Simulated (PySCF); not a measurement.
```xyz
12
charge 0, multiplicity 1
O     2.0027    1.0562   -0.3376
C     1.3232    0.1860    0.1356
O     1.7998   -1.0403    0.3889
C    -0.1190    0.3087    0.5161
C    -1.1027   -0.6781   -0.0365
C    -1.1073    0.7373   -0.5262
H     2.7342   -1.1000    0.1345
H    -0.2541    0.6601    1.5318
H    -0.7209   -1.4463   -0.6910
H    -1.9093   -1.0103    0.5985
H    -0.7315    0.9396   -1.5175
H    -1.9137    1.3864   -0.2227
```

Geometry: an image of a reaction path computed with GFN2-xTB, not a minimum.

Describe the molecule in this file.

It has 12 atoms: 4 carbon, 6 hydrogen and 2 oxygen (C4H6O2). SMILES: `O=C(O)C1CC1`. Independent rings (smallest set): 1 of 3 members. Among its groups: carboxylic acid. Coordination, clear cases only: 1 C trigonal planar; 1 O bent.

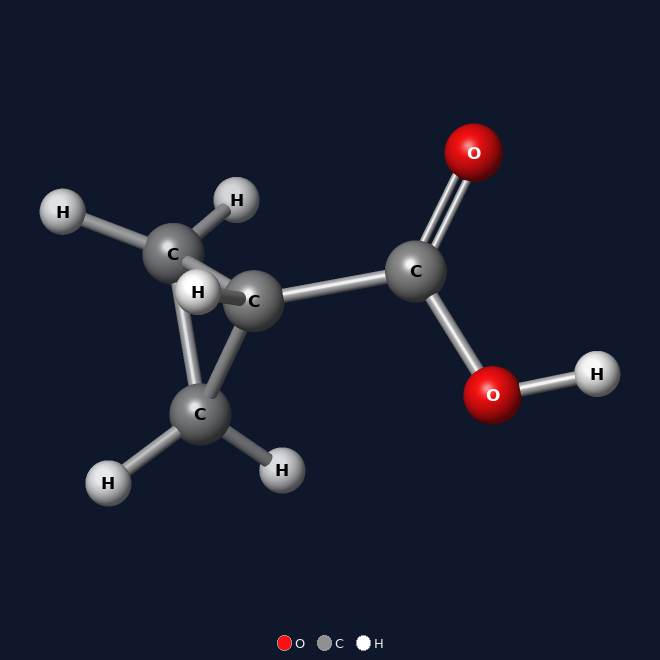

Timing: the PBE0/pcSseg-1 NMR shielding run behind this (12 atoms in its input) took 8.7 s on one thread of Arm Neoverse V1, with a peak memory of 0.65 GiB. The host was shared, so the time is rough.
